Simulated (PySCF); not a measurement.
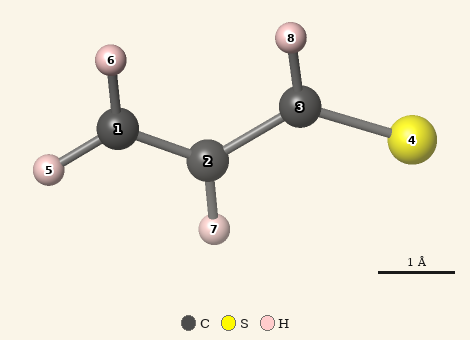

The structure as given in the input (ball-and-stick view, seen at a tilt; atoms are numbered from 1 in the order of the input). Bond lengths as drawn: C–C 1.34 to 1.44 Å, C–H 1.09 to 1.10 Å and C–S 1.63 Å.

## C$_{3}$H$_{4}$S: frequency calculation

C$_{3}$H$_{4}$S, SMILES C=CC=S, computed with PBE0/pcSseg-1 displacements along normal modes, gas phase (PySCF 2.14.0).

The input sets isotopic masses.

### Input
```
{"job": {"xc": "PBE0", "basis": "pcSseg-1", "grid": 2, "temperatures": [298.15, 350], "kind": "vib", "mass_numbers": [12, 12, 12, 32, 1, 1, 1, 2]}, "charge": 0, "multiplicity": 1}
C     -1.247623     0.052023     0.206466
C     -0.109161    -0.088202    -0.484424
C      1.188717     0.030669     0.138973
S      2.617907    -0.124845    -0.624072
H     -2.219738    -0.039330    -0.272391
H     -1.238742     0.263208     1.275432
H     -0.124007    -0.299272    -1.553520
H      1.168876     0.243399     1.215274
```

The first line tells a small driver script what to run in PySCF; the rest is the geometry in Å.

Run on 1 CPU thread, shared host.

Command:
```bash
OMP_NUM_THREADS=1 python <driver script> task.json out
```

### Output
```
mode    cm-1    km/mol   phi_rrr   E(+)/cm-1  E(-)/cm-1
  1    147.76     0.04       0.4      28.02      28.21
  2    276.90     3.14     -10.7      49.98      50.93
  3    459.28     0.41     -31.6      81.60      83.89
  4    580.01    13.85      -0.9     106.73     106.45
  5    800.54     1.00      -0.0     144.77     144.38
  6    889.40     9.68      16.5     161.13     159.91
  7    897.46     0.55     -49.4     160.40     163.89
  8    984.28    50.33      -0.2     179.20     179.20
  9   1035.45    18.10      -0.0     188.22     188.02
 10   1162.52     2.22     -61.5     207.12     211.56
 11   1240.49    67.20      40.6     225.01     222.03
 12   1320.68    10.93      88.1     241.08     234.69
 13   1444.37    61.69     -78.9     257.34     263.08
 14   1674.18    24.06     333.8     313.82     289.81
 15   2280.07     7.78   -1243.1     368.80     458.10
 16   3157.32     1.39    1313.9     618.14     523.70
 17   3187.91     1.36   -1870.1     511.92     646.15
 18   3254.51     1.36    -570.6     568.25     609.27
```

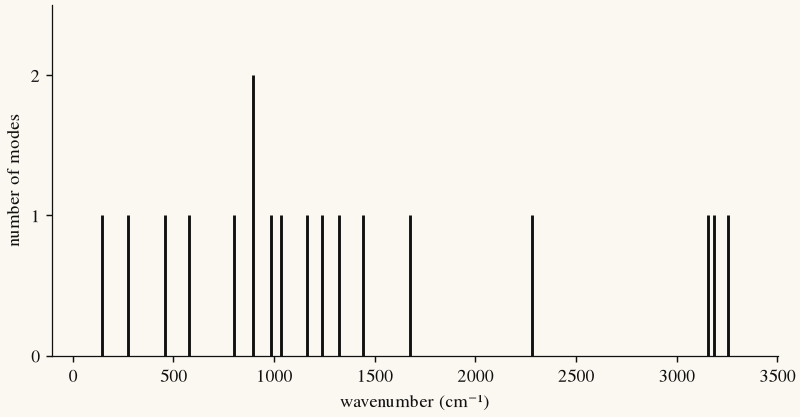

Harmonic vibrational wavenumbers from the force constants; neighbouring modes closer than 14 cm⁻¹ are counted in one stick. 18 modes from 148 to 3255 cm⁻¹, none imaginary.

### Summary

```tsv
quantity	value
outcome	converged
wavenumbers, lowest and highest	148 and 3255 cm⁻¹
wall time	4.4 min
peak memory	0.51 GiB
```

Hardware: one thread of Intel Xeon at 2.8 GHz. The machine was shared with other jobs.
